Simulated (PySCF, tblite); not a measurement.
**C₅H₁₆AsB: geometry, infrared bands and NMR shifts**

What infrared bands and NMR shifts should C₅H₁₆AsB (`[BH3-][AsH2+]C(CC)CC`) show?

The runs use tblite 0.8.0 and PySCF 2.14.0, with density-fitted response routines of our own; the level of theory stands in each step. All values are computed, except where a source is named. Atoms count from 0, in the outputs and in this text.

### 1 The starting structure

23 atoms, charge 0, multiplicity 1; geometry from: force field or distance geometry start.

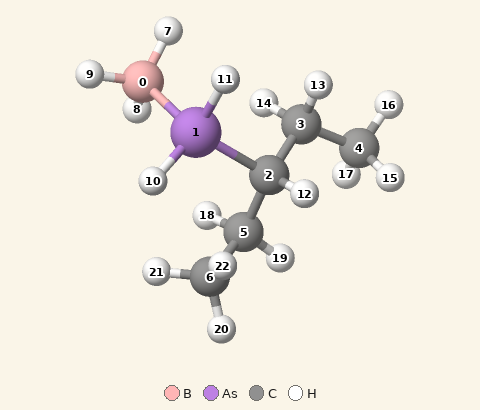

The starting geometry (boron pink, arsenic purple, carbon grey, hydrogen white), atoms numbered; sticks join atoms by distance.

### 2 Optimising the geometry with GFN2-xTB

The job: settings as JSON, then the geometry in Å.

```
{"job": {"kind": "relax", "xc": "GFN2-xTB", "basis": "xTB"}, "charge": 0, "multiplicity": 1}
B      2.456900    -1.159700     0.184800
As     0.788100    -1.179100    -1.034800
C     -0.469500     0.217000    -0.469800
C      0.340200     1.472000    -0.328700
C     -0.452600     2.670800     0.110100
C     -1.136700    -0.252300     0.795000
C     -1.846100    -1.549000     0.516400
H      3.206100    -0.289800    -0.161600
H      2.208100    -0.975800     1.321200
H      2.970900    -2.238900     0.102500
H      0.115900    -2.591900    -1.078600
H      1.315800    -0.739200    -2.434700
H     -1.269300     0.381800    -1.231600
H      0.777700     1.711300    -1.335600
H      1.189700     1.238400     0.330500
H     -1.398800     2.724900    -0.472600
H      0.131600     3.577800    -0.181800
H     -0.645400     2.681400     1.187700
H     -0.360900    -0.436700     1.608200
H     -1.822700     0.481600     1.237000
H     -2.869600    -1.587600     0.997700
H     -1.268900    -2.408000     0.917000
H     -1.965300    -1.722000    -0.568200
```

Command:

```
OMP_NUM_THREADS=1 python probes_run.py task.json out
```

The driver reads the jobs from task.json and runs them one after another.

Output:

```text
step      E/eV     max force
  0    -610.25088    1.950
  1    -610.49376    1.330
  2    -610.63615    1.073
  3    -610.77660    0.801
  4    -610.87141    0.891
  5    -610.91920    0.711
  6    -610.94545    0.356
  7    -610.96056    0.253
  8    -610.97295    0.352
  9    -610.98465    0.438
 10    -610.99513    0.367
 11    -611.00499    0.301
 12    -611.01518    0.321
 13    -611.02411    0.225
 14    -611.03044    0.155
 15    -611.03523    0.161
 16    -611.03997    0.196
 17    -611.04483    0.197
 18    -611.04905    0.132
 19    -611.05260    0.131
 20    -611.05653    0.149
 21    -611.06157    0.219
 22    -611.06706    0.215
 23    -611.07187    0.186
 24    -611.07604    0.162
 25    -611.08050    0.207
 26    -611.08631    0.253
 27    -611.09337    0.215
 28    -611.10044    0.221
 29    -611.10737    0.206
 30    -611.11470    0.228
 31    -611.12083    0.213
 32    -611.12431    0.147
 33    -611.12558    0.122
 34    -611.12764    0.097
 35    -611.12964    0.090
 36    -611.13269    0.110
 37    -611.13485    0.086
 38    -611.13666    0.075
 39    -611.13810    0.076
 40    -611.13978    0.076
 41    -611.14177    0.089
 42    -611.14401    0.098
 43    -611.14620    0.095
 44    -611.14808    0.081
 45    -611.14963    0.073
 46    -611.15105    0.088
 47    -611.15250    0.088
 48    -611.15396    0.095
 49    -611.15510    0.074
 50    -611.15598    0.103
 51    -611.15685    0.070
 52    -611.15827    0.062
 53    -611.15905    0.066
 54    -611.16030    0.080
 55    -611.16139    0.074
 56    -611.16269    0.073
 57    -611.16397    0.072
 58    -611.16526    0.085
 59    -611.16644    0.083
 60    -611.16759    0.068
 61    -611.16882    0.081
 62    -611.17019    0.086
 63    -611.17180    0.087
 64    -611.17370    0.100
 65    -611.17581    0.100
 66    -611.17794    0.107
 67    -611.17982    0.105
 68    -611.18133    0.078
 69    -611.18264    0.066
 70    -611.18398    0.092
 71    -611.18534    0.095
 72    -611.18656    0.068
 73    -611.18671    0.107
 74    -611.18821    0.066
 75    -611.18883    0.061
 76    -611.18999    0.056
 77    -611.19060    0.052
 78    -611.19174    0.070
 79    -611.19279    0.086
 80    -611.19427    0.098
 81    -611.19531    0.073
 82    -611.19600    0.061
 83    -611.19655    0.058
 84    -611.19719    0.072
 85    -611.19787    0.083
 86    -611.19846    0.063
 87    -611.19889    0.038
 88    -611.19921    0.034
 89    -611.19945    0.036
 90    -611.19961    0.025
 91    -611.19971    0.024
 92    -611.19978    0.021
 93    -611.19987    0.031
 94    -611.19997    0.031
 95    -611.20004    0.017
 96    -611.20008    0.014
 97    -611.20013    0.015
 98    -611.20018    0.026
 99    -611.20024    0.033
100    -611.20032    0.031
101    -611.20040    0.022
102    -611.20046    0.020
103    -611.20052    0.017
104    -611.20057    0.020
105    -611.20062    0.018
106    -611.20067    0.014
107    -611.20072    0.016
108    -611.20076    0.017
109    -611.20081    0.022
110    -611.20086    0.019
111    -611.20091    0.018
112    -611.20095    0.017
113    -611.20100    0.022
114    -611.20105    0.023
115    -611.20111    0.018
116    -611.20116    0.013
117    -611.20120    0.017
118    -611.20125    0.025
119    -611.20131    0.026
120    -611.20137    0.019
121    -611.20142    0.014
122    -611.20145    0.015
123    -611.20150    0.020
124    -611.20156    0.024
125    -611.20161    0.019
126    -611.20165    0.012
127    -611.20168    0.012
128    -611.20171    0.014
129    -611.20175    0.015
130    -611.20177    0.009
```

Step by step: (not every step is listed)

| step | energy from step 0 (eV) | largest force (eV/Å) |
| --- | --- | --- |
| 0 | 0.0000 | 1.9505 |
| 1 | -0.2429 | 1.3304 |
| 2 | -0.3853 | 1.0729 |
| 3 | -0.5257 | 0.8008 |
| 4 | -0.6205 | 0.8906 |
| 5 | -0.6683 | 0.7110 |
| 6 | -0.6946 | 0.3560 |
| 7 | -0.7097 | 0.2534 |
| 8 | -0.7221 | 0.3522 |
| 19 | -0.8017 | 0.1312 |
| 30 | -0.8638 | 0.2280 |
| 41 | -0.8909 | 0.0895 |
| 52 | -0.9074 | 0.0624 |
| 63 | -0.9209 | 0.0867 |
| 74 | -0.9373 | 0.0663 |
| 85 | -0.9470 | 0.0833 |
| 96 | -0.9492 | 0.0145 |
| 107 | -0.9498 | 0.0162 |
| 118 | -0.9504 | 0.0248 |
| 125 | -0.9507 | 0.0187 |
| 126 | -0.9508 | 0.0124 |
| 127 | -0.9508 | 0.0118 |
| 128 | -0.9508 | 0.0137 |
| 129 | -0.9509 | 0.0147 |
| 130 | -0.9509 | 0.0087 |

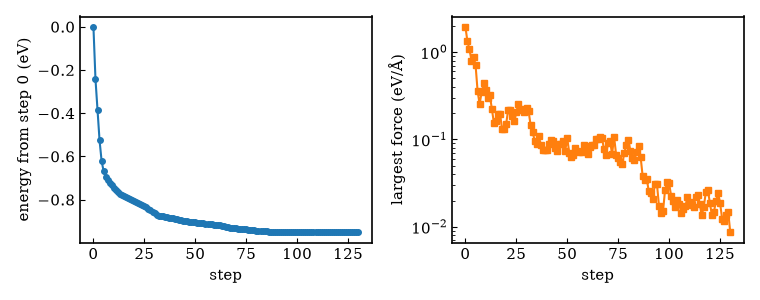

Energy and force, step by step.

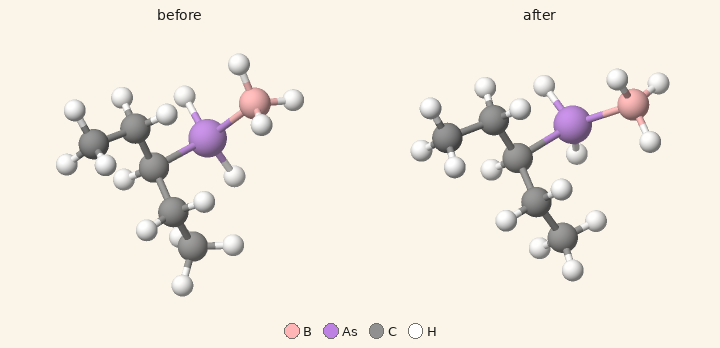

Before and after, at one scale.

Close pairs (by a distance rule), those that changed most:

| bond | before (Å) | after (Å) | change (Å) |
| --- | --- | --- | --- |
| As1–H10 | 1.565 | 1.491 | -0.074 |
| As1–H11 | 1.559 | 1.489 | -0.070 |
| C6–H20 | 1.132 | 1.088 | -0.044 |
| C5–H18 | 1.139 | 1.096 | -0.043 |
| C4–H16 | 1.118 | 1.088 | -0.030 |
| C2–C3 | 1.500 | 1.530 | +0.030 |
| C3–H13 | 1.124 | 1.099 | -0.024 |
| C4–H15 | 1.113 | 1.089 | -0.024 |

The final coordinates are the input of the step that follows.

### 3 Vibrational analysis with GFN2-xTB

The job: settings as JSON, then the geometry in Å.

```
{"job": {"kind": "ir", "xc": "GFN2-xTB", "basis": "xTB"}, "charge": 0, "multiplicity": 1}
B      2.451147    -1.622979     0.330443
As     0.982242    -1.085480    -0.985387
C     -0.402543     0.244577    -0.480862
C      0.304465     1.598057    -0.387239
C     -0.636968     2.773745    -0.146808
C     -1.058057    -0.167531     0.834125
C     -1.683094    -1.554666     0.744514
H      2.962131    -0.579540     0.609794
H      1.870007    -2.130213     1.241210
H      3.166235    -2.367029    -0.263297
H      0.149632    -2.117595    -1.666908
H      1.392403    -0.468351    -2.276837
H     -1.161017     0.283978    -1.271152
H      0.849912     1.773513    -1.325327
H      1.046599     1.553183     0.418797
H     -1.412546     2.804387    -0.910206
H     -0.083643     3.709606    -0.183889
H     -1.113352     2.703219     0.827660
H     -0.293874    -0.168832     1.619663
H     -1.828342     0.556429     1.112308
H     -2.224954    -1.791154     1.657803
H     -0.901564    -2.308855     0.604081
H     -2.379571    -1.611484    -0.092410
```

Output:

```text
mode    cm-1     km/mol
  1      66.5      3.94
  2      73.4      2.32
  3      95.7      4.05
  4     105.0      1.05
  5     146.1      0.44
  6     180.4      2.03
  7     191.1      2.87
  8     216.4      0.39
  9     245.6      0.48
 10     304.7      6.82
 11     314.6      0.13
 12     352.3      0.25
 13     419.6      0.03
 14     433.1      0.95
 15     592.2     10.43
 16     662.5     26.57
 17     685.6    123.06
 18     766.4     88.79
 19     797.7      2.34
 20     802.3      8.55
 21     839.0      2.35
 22     905.8      2.05
 23     967.3      3.37
 24     991.9    262.95
 25    1018.4      2.50
 26    1046.2     15.29
 27    1078.1     13.60
 28    1083.0     68.90
 29    1085.3      1.10
 30    1126.2      2.86
 31    1151.7      5.95
 32    1189.3     42.33
 33    1191.1     39.69
 34    1199.7      1.45
 35    1236.4      0.12
 36    1266.4      1.66
 37    1294.9      0.73
 38    1334.1      0.48
 39    1348.6      0.12
 40    1402.5      3.62
 41    1415.3      1.82
 42    1473.2      0.41
 43    1475.4      0.67
 44    1482.4      4.71
 45    1493.4      3.75
 46    1501.2      2.10
 47    1509.0      3.37
 48    1975.9    616.34
 49    1998.2    487.26
 50    2392.5    160.63
 51    2406.9    119.37
 52    2435.3    160.01
 53    2884.8     40.12
 54    2896.0     50.68
 55    2925.3     11.10
 56    2930.8     32.71
 57    2939.6     44.59
 58    2964.2     68.37
 59    3001.1     35.96
 60    3024.3     42.57
 61    3032.6     22.78
 62    3033.7     45.47
 63    3044.9     30.69
```

The strongest bands and the atoms that carry them (share of the mass-weighted mode):

| cm⁻¹ | km/mol | atoms |
| --- | --- | --- |
| 686 | 123.1 | H11 18 %, H10 16 %, C2 15 %, H9 14 % |
| 766 | 88.8 | H9 29 %, H10 24 %, H11 15 %, H7 11 % |
| 992 | 262.9 | H10 43 %, H11 42 % |
| 1976 | 616.3 | H10 95 % |
| 1998 | 487.3 | H11 95 % |
| 2392 | 160.6 | H7 86 % |
| 2407 | 119.4 | H8 87 % |
| 2435 | 160.0 | H9 92 % |

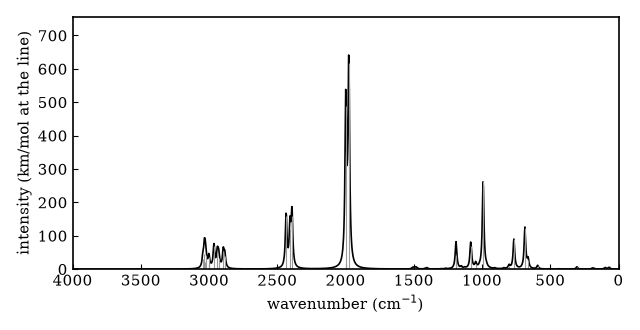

The infrared spectrum from these modes, unscaled. Lines are broadened to a width of 14 cm⁻¹ (Lorentzian).

### 4 Shielding tensors: PBE0/pcSseg-1

Same as in step 3 but for these lines:

```diff
@@ -1,2 +1,2 @@
-{"job": {"kind": "ir", "xc": "GFN2-xTB", "basis": "xTB"}, "charge": 0, "multiplicity": 1}
+{"job": {"kind": "nmr", "xc": "PBE0", "basis": "pcSseg-1"}, "charge": 0, "multiplicity": 1}
 B      2.451147    -1.622979     0.330443
```

Level: GIAO PBE0/pcSseg-1 NMR shielding, non-relativistic, gas phase.

Output:

```text
coarse grid: 77968 points
cycle   1  E = -2459.9380760248  dE = -4.028e-01  |g| = 8.778e-01  |ddm| = 4.069e+00
cycle   2  E = -2459.9215741262  dE =  1.650e-02  |g| = 8.202e-01  |ddm| = 1.229e+00
cycle   3  E = -2460.0346857652  dE = -1.131e-01  |g| = 9.639e-02  |ddm| = 7.472e-01
cycle   4  E = -2460.0363812277  dE = -1.695e-03  |g| = 3.121e-02  |ddm| = 1.230e-01
cycle   5  E = -2460.0366509652  dE = -2.697e-04  |g| = 7.137e-03  |ddm| = 3.921e-02
cycle   6  E = -2460.0366638163  dE = -1.285e-05  |g| = 2.055e-03  |ddm| = 8.698e-03
cycle   7  E = -2460.0366648507  dE = -1.034e-06  |g| = 5.404e-04  |ddm| = 2.379e-03
final grid: 166280 points
cycle   8  E = -2460.0368015359  dE = -1.661e-07  |g| = 6.264e-04  |ddm| = 3.249e-03
cycle   9  E = -2460.0368014779  dE =  5.795e-08  |g| = 7.907e-04  |ddm| = 1.283e-03
cycle  10  E = -2460.0368016385  dE = -1.606e-07  |g| = 7.522e-05  |ddm| = 7.270e-04
cycle  11  E = -2460.0368016400  dE = -1.498e-09  |g| = 1.207e-05  |ddm| = 8.510e-05
cycle  12  E = -2460.0368016400  dE = -3.729e-11  |g| = 3.431e-06  |ddm| = 1.743e-05
converged SCF energy = -2460.0368016400

GIAO shielding tensors (ppm)
atom      isotropic    diamagn.    paramagn.     s11        s22        s33       span
  0 B      150.329     189.377     -39.048    143.585    147.146    160.257     16.671
  1 As    1490.955    2880.016   -1389.061   1338.231   1428.729   1705.905    367.675
  2 C      140.769     252.799    -112.030    121.065    143.240    158.002     36.936
  3 C      155.007     249.181     -94.174    140.685    152.887    171.450     30.765
  4 C      172.086     246.161     -74.075    157.034    171.850    187.374     30.340
  5 C      160.508     250.072     -89.563    148.847    162.009    170.669     21.822
  6 C      168.130     249.297     -81.167    159.514    162.440    182.434     22.920
  7 H       30.605      29.696       0.909     25.982     29.497     36.336     10.354
  8 H       30.640      29.613       1.027     25.972     29.785     36.163     10.191
  9 H       30.651      28.722       1.929     26.250     28.219     37.485     11.235
 10 H       27.063      31.818      -4.755     19.458     23.111     38.620     19.161
 11 H       27.913      32.060      -4.147     20.602     23.255     39.882     19.280
 12 H       29.662      35.691      -6.029     26.304     28.388     34.294      7.990
 13 H       30.047      33.061      -3.014     22.927     31.805     35.408     12.481
 14 H       29.821      33.006      -3.185     24.161     31.858     33.446      9.285
 15 H       31.003      29.838       1.165     26.488     29.015     37.505     11.017
 16 H       30.405      27.772       2.633     25.398     27.443     38.374     12.977
 17 H       30.391      30.372       0.018     24.995     30.147     36.030     11.036
 18 H       30.239      33.505      -3.266     27.531     28.724     34.462      6.931
 19 H       29.773      33.088      -3.315     23.073     30.482     35.764     12.691
 20 H       30.280      28.961       1.319     25.401     26.908     38.530     13.129
 21 H       30.487      31.754      -1.267     24.674     32.674     34.114      9.440
 22 H       30.896      31.166      -0.270     26.871     28.581     37.236     10.365
```

It took 1.9 min on 1 thread of Arm Neoverse N1, shared host; peak memory 0.99 GiB.

Shifts follow as δ = σ(reference) − σ, with reference shieldings (ppm) from runs at the same level and on the same kind of geometry: 1H TMS 31.72, 13C TMS 186.9, 11B BF3·OEt2 100.1, 75As AsH3 1989. The references are single molecules in the gas phase. Shifts against hydride references such as AlH4− lie on their own scale. Atoms listed in one row are averaged.

| atoms | environment | σ (ppm) | δ (ppm) |
| --- | --- | --- | --- |
| C2 | sp3 CH bonded to As | 140.8 | 46.2 |
| C3, C5 | sp3 CH2 | 157.8 | 29.2 |
| C4, C6 | methyl carbon | 170.1 | 16.8 |
| H10, H11 | hydrogen on an arsenic bonded to C, B | 27.49 | 4.23 |
| H12 | hydrogen on an sp3 CH bonded to As | 29.66 | 2.05 |
| H14, H19 | hydrogen on an sp3 CH2 | 29.80 | 1.92 |
| H13, H18 | hydrogen on an sp3 CH2 | 30.14 | 1.57 |
| H15, H16, H17, H20, H21, H22 | hydrogen on a methyl carbon | 30.58 | 1.14 |
| H7, H8, H9 | hydrogen on a boron bonded to As | 30.63 | 1.08 |
| B0 | boron bonded to As, 3 H | 150.3 | -50.3 |
| As1 | arsenic bonded to C, B, 2 H | 1491 | 498 |

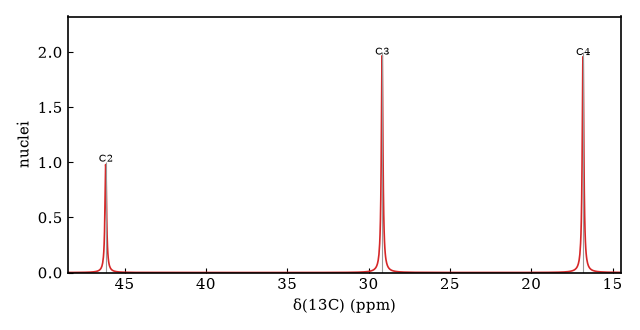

13C lines at the computed shifts, without couplings. Lines are broadened to a width of 0.12 ppm (Lorentzian).

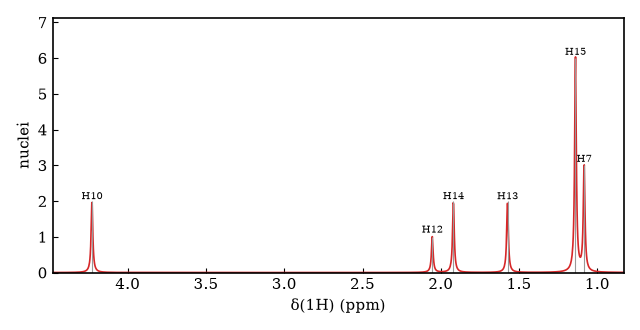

1H lines at the computed shifts, without couplings. Lines are broadened to a width of 0.01 ppm (Lorentzian).

The run also stored atomic charges by several schemes (e):

| atoms | Mulliken | IAO | Hirshfeld | ESP fit |
| --- | --- | --- | --- | --- |
| B0 | -0.15 | -0.63 | -0.14 | -0.18 |
| As1 | 0.09 | 0.72 | 0.38 | 0.30 |
| C2 | -0.46 | -0.26 | -0.05 | -0.18 |
| C3, C5 | -0.22 | -0.25 | -0.07 | 0.12 |
| C4, C6 | -0.26 | -0.41 | -0.12 | -0.40 |

Mulliken charges:

B0 -0.15; As1 0.09; C2 -0.46; C3 -0.23; C4 -0.24; C5 -0.21; C6 -0.28; H7 -0.03; H8 -0.04; H9 -0.02; H10 0.08; H11 0.07; H12 0.14; H13 0.13; H14 0.14; H15 0.11; H16 0.12; H17 0.12; H18 0.14; H19 0.14; H20 0.13; H21 0.14; H22 0.11

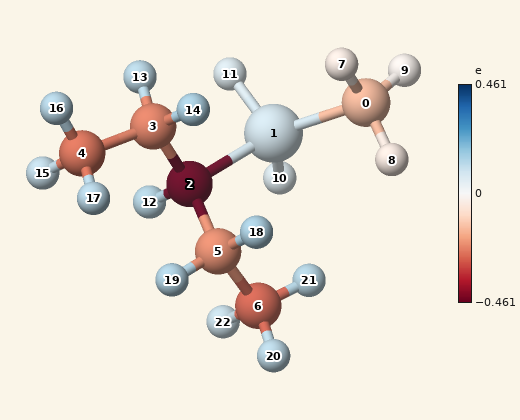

Mulliken charges, as colours on the atoms.

Mayer bond orders: B0–As1 0.74, As1–C2 0.97, C2–C3 0.98, C3–C4 1.06, C2–C5 0.97, C5–C6 1.06.

Orbitals, density, ELF and potential are computed afterwards from the orbital file.

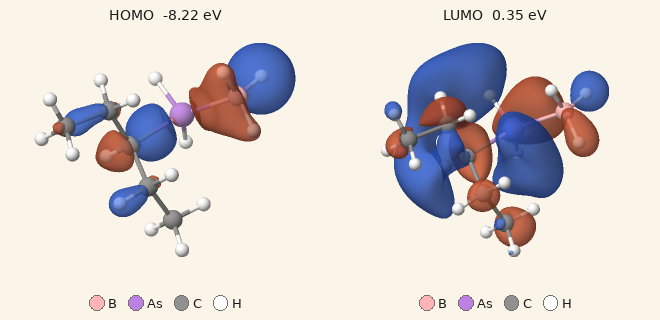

PBE0/pcSseg-1 orbitals near the gap, drawn at the value that encloses 70 % of each; the two colours are the two signs.

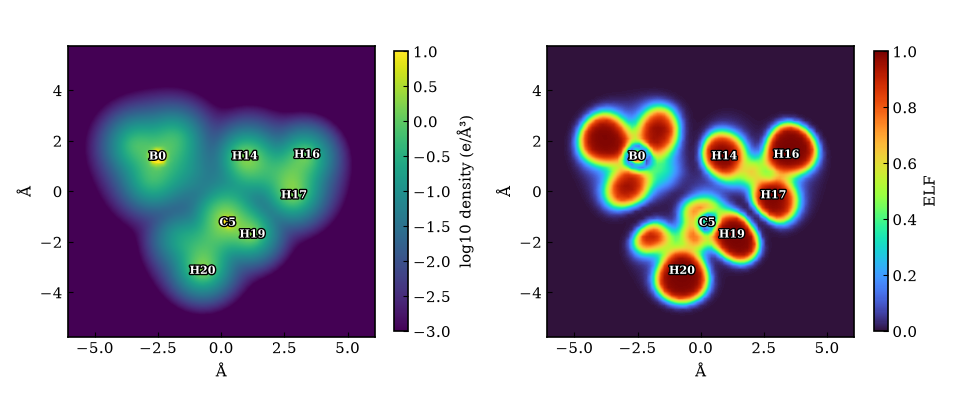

Density (left) and ELF (right) in a plane through or near 7 of the atoms.

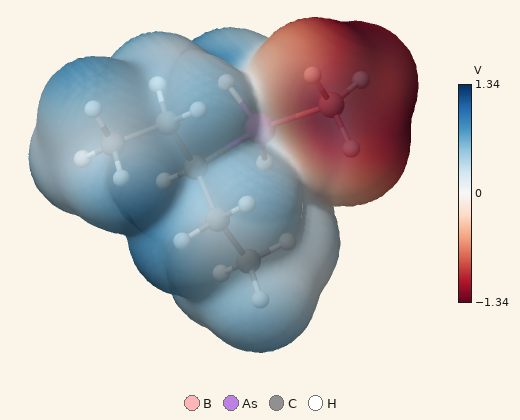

Electrostatic potential on the surface of density 0.002 e/bohr³; red is low, blue high. It runs from -1.34 to 1.01 V.

### 5 Results

| quantity | value |
| --- | --- |
| strongest single infrared mode (GFN2-xTB) | 1976 cm⁻¹, 616 km/mol |
| zero-point energy (GFN2-xTB) | 120.7 kcal/mol |
| 13C shifts against TMS (PBE0/pcSseg-1, means over atoms taken as alike) | 46.2, 29.2, 16.8 ppm |
| 1H shifts against TMS (PBE0/pcSseg-1, means over atoms taken as alike) | 4.23, 2.05, 1.92, 1.57, 1.14, 1.08 ppm |
| 11B shifts against BF3·OEt2 (PBE0/pcSseg-1) | -50.3 ppm |
| 75As shifts against AsH3 (PBE0/pcSseg-1) | 498 ppm |
| surface potential, least and greatest | -1.34 V and 1.01 V |

Relaxing lowered the energy by 0.951 eV in 130 steps; the close pair that moved most is As1–H10, from 1.565 to 1.491 Å. All 63 modes are real, so the xTB geometry is a minimum. The strongest single mode, at 1976 cm⁻¹, moves mainly H10. GFN2-xTB is a fitted tight-binding method: band positions and strengths are rough. Its intensities can rank the bands wrongly. At PBE0/pcSseg-1: Shielding is most anisotropic at As1 (span 368 ppm, paramagnetic term -1389 ppm). Spin-orbit coupling is left out, which matters for shieldings and couplings at and beside the heavy atoms.
